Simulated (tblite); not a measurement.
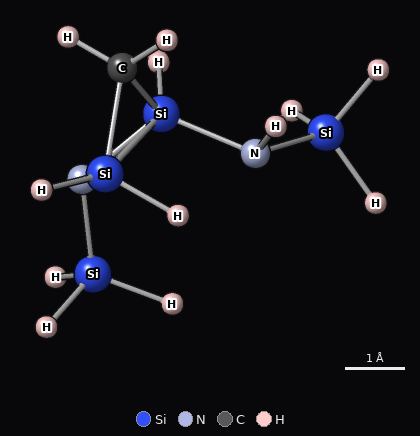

The input geometry (ball-and-stick view, seen at a tilt). Bond lengths as drawn: C–H 1.09 to 1.11 Å, C–Si 1.87 to 1.89 Å, H–N 1.06 Å, H–Si 1.45 to 1.49 Å, N–Si 1.76 to 1.81 Å and Si–Si 2.41 Å.

CH$_{12}$N$_{2}$Si$_{4}$: geometry relaxation (part 1 of 2)

The run: geometry relaxation of CH$_{12}$N$_{2}$Si$_{4}$. Method and program: GFN2-xTB geometry optimisation, gas phase (tblite 0.8.0).

It belongs to a series of runs on one base structure; here: constitutional isomer.

Log:
```
step      E/eV     max force
  0    -573.15510    2.063
  1    -573.37561    1.568
  2    -573.59080    1.576
  3    -573.77072    0.860
  4    -573.90455    0.690
  5    -573.98056    0.590
  6    -574.04129    0.636
  7    -574.11118    0.623
  8    -574.17496    0.513
  9    -574.22728    0.529
 10    -574.28621    0.475
 11    -574.34614    0.542
 12    -574.39963    0.584
 13    -574.44302    0.416
 14    -574.46392    0.436
 15    -574.47232    0.560
 16    -574.48832    0.384
 17    -574.50557    0.269
 18    -574.52361    0.227
 19    -574.53370    0.260
 20    -574.54376    0.236
 21    -574.55065    0.178
 22    -574.55552    0.150
 23    -574.55956    0.183
 24    -574.56396    0.234
 25    -574.56881    0.215
 26    -574.57315    0.132
 27    -574.57628    0.121
 28    -574.57911    0.131
 29    -574.58269    0.162
 30    -574.58701    0.148
 31    -574.59100    0.165
 32    -574.59432    0.151
 33    -574.59769    0.160
 34    -574.60175    0.155
 35    -574.60674    0.185
 36    -574.61095    0.166
 37    -574.61337    0.090
 38    -574.61482    0.082
 39    -574.61644    0.093
 40    -574.61916    0.161
 41    -574.62288    0.206
 42    -574.62654    0.170
 43    -574.62918    0.105
 44    -574.63096    0.093
 45    -574.63245    0.130
 46    -574.63423    0.158
 47    -574.63660    0.128
 48    -574.64065    0.144
 49    -574.64319    0.153
 50    -574.64569    0.103
 51    -574.64719    0.097
 52    -574.64845    0.116
 53    -574.64975    0.109
 54    -574.65147    0.107
 55    -574.65359    0.113
 56    -574.65559    0.091
 57    -574.65645    0.093
 58    -574.65783    0.114
 59    -574.65934    0.113
 60    -574.66102    0.130
 61    -574.66232    0.101
 62    -574.66331    0.082
 63    -574.66426    0.116
 64    -574.66560    0.127
 65    -574.66734    0.121
 66    -574.66905    0.096
 67    -574.67039    0.092
 68    -574.67167    0.114
 69    -574.67327    0.143
 70    -574.67533    0.143
 71    -574.67788    0.115
 72    -574.68003    0.097
 73    -574.68132    0.110
 74    -574.68293    0.109
 75    -574.68471    0.089
 76    -574.68627    0.076
 77    -574.68740    0.077
 78    -574.68827    0.069
 79    -574.68927    0.094
 80    -574.69044    0.087
 81    -574.69211    0.092
 82    -574.69330    0.095
 83    -574.69469    0.090
 84    -574.69571    0.089
 85    -574.69664    0.083
 86    -574.69761    0.092
 87    -574.69881    0.100
 88    -574.69992    0.069
 89    -574.70076    0.067
 90    -574.70129    0.057
 91    -574.70175    0.053
 92    -574.70231    0.054
 93    -574.70307    0.077
 94    -574.70380    0.047
 95    -574.70438    0.055
 96    -574.70483    0.052
 97    -574.70526    0.047
 98    -574.70561    0.038
 99    -574.70591    0.034
100    -574.70620    0.039
101    -574.70654    0.056
102    -574.70692    0.074
103    -574.70723    0.070
104    -574.70744    0.053
105    -574.70762    0.027
106    -574.70780    0.031
107    -574.70796    0.029
108    -574.70806    0.025
109    -574.70814    0.027
110    -574.70827    0.028
111    -574.70850    0.037
112    -574.70880    0.041
113    -574.70903    0.031
114    -574.70913    0.018
115    -574.70920    0.021
116    -574.70932    0.031
117    -574.70955    0.039
118    -574.70989    0.048
119    -574.71020    0.039
120    -574.71037    0.019
121    -574.71046    0.019
122    -574.71057    0.026
123    -574.71076    0.048
124    -574.71107    0.066
125    -574.71150    0.064
126    -574.71192    0.035
127    -574.71220    0.029
128    -574.71234    0.020
129    -574.71243    0.020
130    -574.71253    0.022
131    -574.71265    0.029
132    -574.71278    0.028
133    -574.71290    0.026
134    -574.71298    0.022
135    -574.71305    0.024
136    -574.71314    0.029
137    -574.71326    0.030
138    -574.71338    0.029
139    -574.71350    0.030
140    -574.71363    0.029
141    -574.71377    0.027
142    -574.71392    0.023
143    -574.71405    0.021
144    -574.71416    0.024
145    -574.71427    0.023
146    -574.71440    0.029
147    -574.71454    0.026
148    -574.71470    0.028
149    -574.71487    0.032
150    -574.71509    0.037
151    -574.71538    0.039
152    -574.71578    0.050
153    -574.71622    0.056
154    -574.71663    0.047
155    -574.71699    0.042
156    -574.71735    0.047
157    -574.71770    0.061
158    -574.71808    0.066
159    -574.71853    0.058
160    -574.71906    0.038
161    -574.71923    0.064
162    -574.71947    0.037
163    -574.71975    0.028
164    -574.71999    0.028
165    -574.72016    0.026
166    -574.72028    0.023
167    -574.72037    0.020
168    -574.72046    0.018
169    -574.72057    0.023
170    -574.72069    0.025
171    -574.72076    0.022
172    -574.72086    0.022
173    -574.72095    0.025
174    -574.72105    0.024
175    -574.72115    0.026
176    -574.72127    0.022
177    -574.72138    0.024
178    -574.72150    0.026
179    -574.72166    0.044
180    -574.72188    0.061
181    -574.72224    0.074
182    -574.72278    0.066
183    -574.72318    0.047
184    -574.72348    0.049
185    -574.72391    0.052
186    -574.72439    0.049
187    -574.72491    0.042
188    -574.72517    0.047
189    -574.72550    0.043
190    -574.72586    0.043
191    -574.72627    0.042
192    -574.72649    0.034
193    -574.72664    0.026
194    -574.72672    0.021
195    -574.72685    0.023
196    -574.72693    0.033
197    -574.72703    0.029
198    -574.72708    0.017
199    -574.72712    0.009
```

Trajectory as extended XYZ (Å, eV, eV/Å), 12 of the 200 frames kept, from step=0 to step=199:
```
19
Properties=species:S:1:pos:R:3:forces:R:3 step=0 energy=-573.15510
Si   -2.6563    0.8478    0.8348   -0.0510  -0.0380   0.8640
N    -1.1257   -0.0283    0.9247   -1.1560  -1.3170  -0.8690
Si   -0.3187   -0.2228   -0.6590   -0.7950   0.5040  -0.7100
C     0.2825   -1.9909   -0.8029   -0.6790  -0.8520   1.0680
Si    1.5968   -1.2754    0.3485    0.8940  -0.1450  -0.5940
N     1.4088    0.1900   -0.6951   -0.3600   0.6640   1.9200
Si    1.9155    1.6679    0.1197    0.7480  -0.0570  -0.6270
H    -2.7342    1.6966    2.0534    0.1430  -0.1470  -0.3390
H    -2.7914    1.6399   -0.3823    0.0490  -0.0060   0.0340
H    -3.7823   -0.1146    0.9488    0.2200   0.1580  -0.1520
H    -1.3687   -0.9992    1.2828    0.6240   1.6240  -0.3910
H    -1.1116    0.2124   -1.8097    0.1880   0.2840   0.0700
H    -0.3701   -2.7462   -0.3144    0.5630   0.0940  -1.0090
H     0.6774   -2.1979   -1.7942   -0.3820  -0.4320   0.3640
H     1.0483   -0.9660    1.6634    0.3890  -0.3050   0.2790
H     2.8874   -1.9266    0.2985    0.2670   0.1280   0.0700
H     2.0367    2.7381   -0.8865   -0.2630  -0.1610   0.0780
H     1.1031    2.0458    1.2691   -0.1500   0.0780   0.0190
H     3.2925    1.4387    0.6231   -0.2480  -0.0750  -0.0760
19
Properties=species:S:1:pos:R:3:forces:R:3 step=18 energy=-574.52361
Si   -2.8442    0.8708    0.8230   -0.1230   0.1880  -0.0290
N    -1.5286   -0.1893    0.4698   -0.0240   0.1200   0.0920
Si   -0.3665   -0.2931   -0.8127    0.1230  -0.0330   0.1200
C     0.3132   -2.0912   -0.7474   -0.0520   0.1630  -0.1060
Si    1.6989   -1.4029    0.3815   -0.0270  -0.0320  -0.1020
N     1.2137    0.1872   -0.1772    0.0090   0.0270   0.0020
Si    1.8994    1.7276    0.1923    0.0010   0.0520   0.0240
H    -2.6147    1.6359    2.0613    0.0500  -0.0690  -0.0610
H    -2.9597    1.8007   -0.3039   -0.0610  -0.1080   0.0410
H    -4.0570    0.0547    1.0220    0.0920   0.0570  -0.0750
H    -1.1711   -0.6358    1.3015   -0.0790  -0.1040  -0.0110
H    -0.8206    0.4897   -1.9577    0.0810  -0.1460   0.0760
H    -0.3623   -2.8409   -0.3479    0.0520  -0.0030   0.0860
H     0.6772   -2.4705   -1.6998    0.0190   0.0710   0.0710
H     1.4779   -1.5708    1.8237   -0.0670  -0.0560   0.0270
H     3.0967   -1.7043    0.1080    0.0670  -0.0070  -0.1350
H     1.8515    2.6085   -0.9823   -0.0640  -0.0990  -0.0060
H     1.1962    2.3871    1.3075    0.0190  -0.0520  -0.0380
H     3.2901    1.4458    0.5611   -0.0160   0.0320   0.0220
19
Properties=species:S:1:pos:R:3:forces:R:3 step=36 energy=-574.61095
Si   -2.8928    0.9619    0.7894    0.0060   0.0120  -0.0160
N    -1.5845   -0.1313    0.5053    0.0080  -0.0640  -0.0070
Si   -0.3399   -0.2929   -0.6824    0.1040  -0.0090   0.0130
C     0.3269   -2.0853   -0.7124    0.0440   0.0240   0.0070
Si    1.7962   -1.4693    0.3365    0.0350   0.1620  -0.0150
N     1.2389    0.1591   -0.0311    0.0160  -0.0090   0.0260
Si    1.8957    1.7359    0.2385   -0.0510  -0.0590  -0.0780
H    -2.6414    1.7272    2.0158    0.0040   0.0410   0.0050
H    -3.0306    1.8481   -0.3647    0.0440  -0.0730   0.0200
H    -4.0937    0.1379    0.9848   -0.0280   0.0340  -0.0180
H    -1.4075   -0.7425    1.2903   -0.0730   0.0320  -0.0050
H    -0.6912    0.4036   -1.9113   -0.0330   0.0270   0.0420
H    -0.2892   -2.8641   -0.2761   -0.0410   0.0050  -0.0060
H     0.6080   -2.4129   -1.7091    0.0130  -0.0210   0.0520
H     1.6758   -1.7978    1.7642   -0.0050   0.0020  -0.0060
H     3.1711   -1.6864   -0.1013   -0.0020  -0.0110  -0.0770
H     1.7364    2.4913   -1.0126    0.0020  -0.0030   0.0420
H     1.1987    2.4412    1.3229   -0.0260  -0.0340   0.0160
H     3.3131    1.5855    0.5760   -0.0170  -0.0550   0.0040
19
Properties=species:S:1:pos:R:3:forces:R:3 step=54 energy=-574.65147
Si   -2.8923    1.0135    0.7374    0.0240  -0.0380  -0.0130
N    -1.6703   -0.1956    0.5333   -0.0050   0.0170  -0.0920
Si   -0.3519   -0.3243   -0.5781    0.0170  -0.0110   0.0060
C     0.3526   -2.1013   -0.6485   -0.0610   0.0560  -0.0360
Si    1.8875   -1.4633    0.2772    0.0160   0.1060   0.0000
N     1.2253    0.1481    0.0511    0.0250  -0.0680   0.0340
Si    1.8632    1.7338    0.2879   -0.0630  -0.0710  -0.0070
H    -2.6190    1.8558    1.9093    0.0200   0.0090  -0.0240
H    -2.9172    1.8008   -0.4935    0.0010  -0.0240   0.0540
H    -4.1638    0.3046    0.9503    0.0440   0.0270  -0.0110
H    -1.6342   -0.8814    1.2699   -0.0320  -0.0040   0.0630
H    -0.6902    0.4532   -1.7628   -0.0180  -0.0550  -0.0360
H    -0.2206   -2.8848   -0.1666   -0.0480  -0.0230   0.0040
H     0.5728   -2.4326   -1.6582   -0.0300  -0.0280   0.0130
H     1.9682   -1.8529    1.6886    0.0040   0.0180   0.0080
H     3.1735   -1.6373   -0.3877    0.0680   0.0110  -0.0290
H     1.6816    2.4861   -0.9557    0.0090   0.0530  -0.0460
H     1.1431    2.4121    1.3687   -0.0100   0.0250   0.0730
H     3.2820    1.5747    0.6002    0.0360   0.0000   0.0380
19
Properties=species:S:1:pos:R:3:forces:R:3 step=72 energy=-574.68003
Si   -2.8380    1.0664    0.6835    0.0110  -0.0010   0.0100
N    -1.7504   -0.2621    0.4812    0.0350   0.0190   0.0070
Si   -0.3844   -0.3812   -0.5700   -0.0160  -0.0840  -0.0390
C     0.3546   -2.1430   -0.5965    0.0290   0.0220   0.0230
Si    1.9388   -1.4191    0.1750    0.0370  -0.0120  -0.0160
N     1.1679    0.1581    0.0665    0.0080  -0.0960  -0.0090
Si    1.7978    1.7320    0.4007   -0.0610  -0.0540   0.0020
H    -2.4360    1.9495    1.7826    0.0140   0.0220   0.0380
H    -2.8243    1.7942   -0.5793   -0.0390   0.0120  -0.0200
H    -4.1514    0.4816    0.9796    0.0210   0.0140  -0.0030
H    -1.7568   -0.9284    1.2384    0.0020   0.0190  -0.0360
H    -0.7511    0.2617   -1.8283    0.0450   0.0180   0.0230
H    -0.1631   -2.8863    0.0027    0.0070   0.0150  -0.0260
H     0.4879   -2.5662   -1.5884   -0.0200   0.0420   0.0650
H     2.2129   -1.8114    1.5614   -0.0030   0.0170  -0.0170
H     3.1532   -1.4881   -0.6392   -0.0200  -0.0020   0.0120
H     1.6525    2.5523   -0.8052    0.0060   0.0480  -0.0170
H     1.0689    2.3561    1.5131   -0.0040  -0.0200   0.0040
H     3.2115    1.5432    0.7450   -0.0520   0.0220  -0.0010
19
Properties=species:S:1:pos:R:3:forces:R:3 step=90 energy=-574.70129
Si   -2.7563    1.1629    0.6447    0.0220  -0.0180   0.0110
N    -1.7752   -0.2471    0.4300   -0.0080   0.0130  -0.0340
Si   -0.3908   -0.4614   -0.5820   -0.0080  -0.0060   0.0010
C     0.3805   -2.2091   -0.5298   -0.0290   0.0140  -0.0070
Si    2.0023   -1.4119    0.0760   -0.0070  -0.0080  -0.0040
N     1.1478    0.1208    0.0421    0.0060   0.0050   0.0240
Si    1.6694    1.7023    0.4935   -0.0210   0.0080   0.0060
H    -2.2356    2.0630    1.6796    0.0210   0.0060   0.0050
H    -2.8203    1.8475   -0.6411    0.0150  -0.0040  -0.0260
H    -4.0735    0.6630    1.0536    0.0030   0.0000   0.0090
H    -1.8766   -0.9283    1.1660    0.0480  -0.0090  -0.0300
H    -0.6869    0.1343   -1.8845   -0.0240  -0.0180   0.0360
H    -0.0795   -2.9062    0.1650    0.0070   0.0210  -0.0090
H     0.4400   -2.7124   -1.4896    0.0040   0.0250   0.0200
H     2.4570   -1.7673    1.4214   -0.0110  -0.0120   0.0040
H     3.1140   -1.4165   -0.8745    0.0070  -0.0290  -0.0090
H     1.5395    2.6226   -0.6424   -0.0160  -0.0130  -0.0120
H     0.8587    2.1961    1.6148    0.0100  -0.0070   0.0000
H     3.0757    1.5572    0.8802   -0.0190   0.0310   0.0150
```

Cost: the GFN2-xTB geometry optimisation behind this (19 atoms in its input) took 1.8 s on one thread of Arm Neoverse V2, with a peak memory of 0.18 GiB. The host was shared, so the time is rough.
